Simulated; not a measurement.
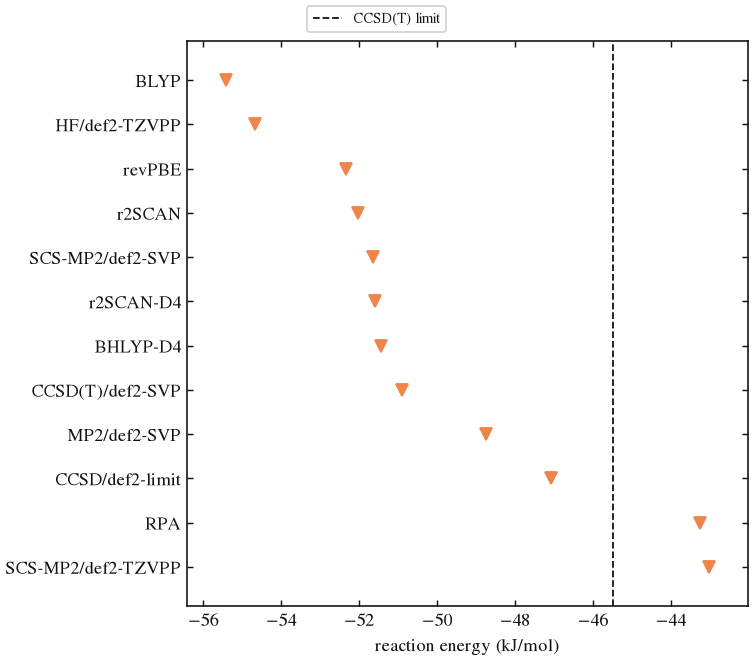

Electronic reaction energy of SnNH₃O ([NH2][Sn][OH]) [singlet] + HF (F) → SnNH₂F ([NH2][Sn][F]) [singlet] + H₂O (O) (SMILES in brackets) at several levels (functionals in def2-TZVPP unless a basis is named), isolated molecules at PBE0-D4 triple-zeta geometries, minima by their frequencies, no zero-point or thermal terms. The line is frozen-core CCSD(T) at the basis limit (MP2 extrapolated from triple and quadruple zeta, plus CCSD(T) less MP2 in a smaller set). RPA holds a correlation term that converges slowly with the basis, so part of the distance to the limit is basis error. No dispersion term is added to BLYP, revPBE and r2SCAN. The distance of SCS-MP2/def2-SVP, CCSD(T)/def2-SVP, MP2/def2-SVP and SCS-MP2/def2-TZVPP to the limit includes basis error. Core potentials past Kr.

Which level comes closest to the line (CCSD(T) limit), and which misses most?

Closest CCSD/def2-limit (−47.1 kJ/mol), against −45.5 kJ/mol; farthest BLYP (−55.4 kJ/mol).

What do zero-point energy and temperature add?

Zero-point change 2.7 kJ/mol; at 298.15 K and 1 bar the CCSD(T) limit plus thermal terms gives an enthalpy of reaction of −43.1 and a free energy of −45.2 kJ/mol (harmonic PBE0-D4 modes, ideal gas).

Caveats: outer-core shells are correlated without core-valence functions, which makes the correlated values less sure; spin-orbit coupling is left out, and with Sn it can shift these values.
